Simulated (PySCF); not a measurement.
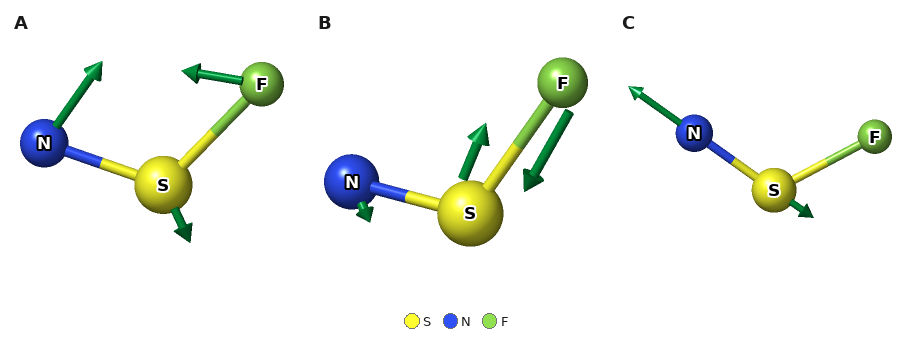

3 normal modes of one molecule or complex, as arrows. Harmonic vibrations computed with RKS-based B3LYP, S def2-TZVP, N def2-TZVP, F def2-TZVP; non-relativistic; density fitting (PySCF 2.14.0) at a stationary point of the same level.

**Match the panels to the wavenumbers 373 cm⁻¹, 641 cm⁻¹, 1416 cm⁻¹.**

A: 373 cm⁻¹
B: 641 cm⁻¹, F–S stretching
C: 1416 cm⁻¹, N–S stretching

Timing: the PySCF run behind this (3 atoms in its input) took 23 s of wall time on 2 threads of Arm Neoverse V2. The host was shared, so the time is rough.
